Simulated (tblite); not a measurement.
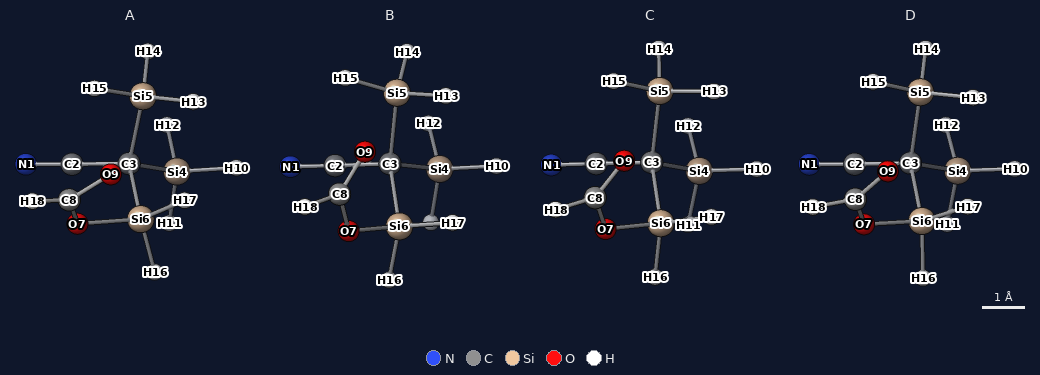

4 geometries from one relaxation of C3H9NO2Si3, in shuffled order. The picture is a ball-and-stick view, seen from a free direction.

These are results of GFN2-xTB geometry optimisation, gas phase (tblite), not measurements. 

Question: Put them in the order of the run, from the start to the converged end.

Answer: A, D, C, B. They are steps 0, 15, 46, 101, at +23.2 kcal/mol, +2.04 kcal/mol, +0.45 kcal/mol relative to the last. Over 101 geometry steps the energy falls by 23.2 kcal/mol. The atom that moves furthest after the best rigid fit is O9 (0.71 Å). By element the largest moves are O 0.71 Å, H 0.65 Å, C 0.30 Å, Si 0.21 Å, N 0.13 Å. Near-neighbour distances that change, for instance: O7–C8 1.381 → 1.303 Å, Si6–O7 1.751 → 1.674 Å, C8–O9 1.274 → 1.197 Å, C3–Si5 1.869 → 1.940 Å. Among the angles between lasting bonds that change: O7–C8–H18 126.4° → 111.4°, O7–Si6–H16 110.5° → 96.5°, O7–C8–O9 116.0° → 125.5°. Among other motions, groups turn about Si6–O7 by about 40°, C3–Si6 by about 20°. Cost: 3.8 s on 1 thread of Intel(R) Xeon(R) Processor @ 2.50GHz (shared host).
